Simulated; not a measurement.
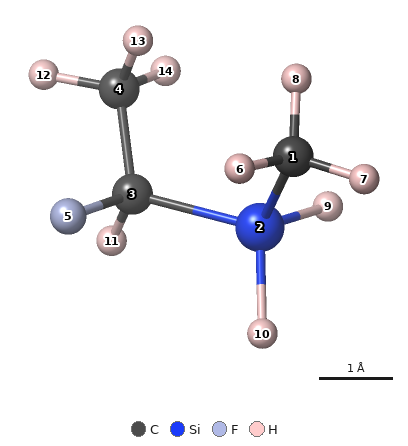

*The structure as given in the input (ball-and-stick view, seen at a tilt; atoms are numbered from 1 in the order of the input).*

Bond lengths as drawn: C–C 1.51 Å, C–F 1.41 Å, C–H 1.09 to 1.10 Å, C–Si 1.87 to 1.90 Å and H–Si 1.49 Å.

C3H9FSi: single-point calculation

The run: single-point calculation of C3H9FSi. Method and program: RHF, rpa/aug-cc-pVTZ.

The geometry comes from this level: PBE0-D4/def2-TZVP.

Input
```yaml
crystal:
  periodic: [false, false, false]
  atoms:
    - {symbol: C, position_ang: [-1.558002, 0.815941, 0.850908]}
    - {symbol: Si, position_ang: [-0.302227, 1.039399, -0.512630]}
    - {symbol: C, position_ang: [1.180685, -0.125912, -0.252301]}
    - {symbol: C, position_ang: [0.840329, -1.596628, -0.258918]}
    - {symbol: F, position_ang: [1.757675, 0.197326, 0.988384]}
    - {symbol: H, position_ang: [-1.088820, 0.976726, 1.824130]}
    - {symbol: H, position_ang: [-2.377193, 1.530531, 0.744893]}
    - {symbol: H, position_ang: [-1.984488, -0.189487, 0.838014]}
    - {symbol: H, position_ang: [-0.893576, 0.724380, -1.845022]}
    - {symbol: H, position_ang: [0.202103, 2.438644, -0.541545]}
    - {symbol: H, position_ang: [1.947076, 0.078891, -1.009918]}
    - {symbol: H, position_ang: [1.730653, -2.199577, -0.063730]}
    - {symbol: H, position_ang: [0.092941, -1.835344, 0.501193]}
    - {symbol: H, position_ang: [0.439943, -1.883989, -1.234660]}
basis:
  gaussian: {orbitals: aug-cc-pVTZ}
hamiltonian: {xc: {name: HF}, pseudopotentials: {relativity: scalar}}
correlation: {method: rpa, electrons: all}
charge: 1
```

Launch command:
```bash
dft run in.yaml --threads 4 --pin off --events-out ev --progress --plain --max-ram 10444MiB
```

Log
```
Error: YAML parse error: error: line 22 column 1: unknown field `charge`, expected one of crystal, accuracy, basis, kpoints, hamiltonian, magnetization, projection, total_charge, correlation, batch, efield, external_charges, scf, relax, neb, saddle, md, ramp, phonons, dielectric, real_time, elastic, magnetic_configurations, gw, evaluate, workflow, output, checkpoint, execution
  --> <input>:22:1
   |
20 | hamiltonian: {xc: {name: HF}, pseudopotentials: {relativity: scal…
21 | correlation: {method: rpa, electrons: all}
22 | charge: 1
   | ^ unknown field `charge`, expected one of crystal, accuracy, basis, kpoints, hamiltonian, magnetization, projection, total_charge, correlation, batch, efield, external_charges, scf, relax, neb, saddle, md, ramp, phonons, dielectric, real_time, elastic, magnetic_configurations, gw, evaluate, workflow, output, checkpoint, execution
```

What the run reported

- outcome: refused by the program
- hardware: 4 threads of Arm Neoverse V2, 23 GiB of memory available, shared host

Diagnosis

This input holds a deliberate fault: key. The program refused the input: “YAML parse error: error: line 22 column 1: unknown field `charge`, expected one of crystal, accuracy, basis, kpoints, hamiltonian, magnetization, projection, total_charge, correlation, batch, efield, external_charges, scf, relax, neb, saddle, md, ramp, phonons, dielectric, real_time, elastic, magnetic_configurations, …”

Run time: the run behind this (14 atoms in its input) lasted 0.05 s of wall time on 4 threads of Arm Neoverse V2. The machine was shared, so the time is rough. The program was a development build.
